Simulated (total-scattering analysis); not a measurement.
# Liquid C: g(r) and the number of neighbours

The sample is liquid C at 6000 K, 64 atoms in a periodic box. The method: ab initio molecular dynamics, DFT, PBE, plane waves, PAW, Nose-Hoover chain, no spin, fixed volume, run in the unnamed code. The density is 2.90 g/cm³, the mean pressure 42.7 GPa. All curves are averages over 1.3 ps. Such a short run of a small cell gives bond lengths well, but not slow rearrangements or the number of rare bonds. It starts from the last frame of a classical run.

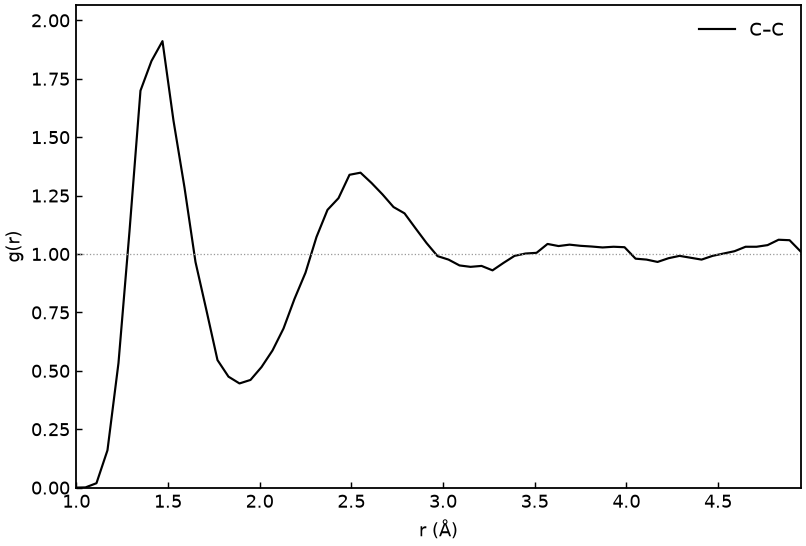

The C–C curve has its first peak at 1.45 Å and its first minimum at 1.92 Å. Counting up to there gives 3.29 C atoms around each C. g(r) doesn't fall to zero there (it stays at 0.47), so the count depends somewhat on where the shell is taken to end.

Values given without a source come from calculations.

Measured cost: 84 min on 4 threads of Arm Neoverse V1, shared host (unnamed code, dynamics of 2537 steps, PBE, C, 64 atoms, k-mesh 1×1×1, cutoff 420 eV).
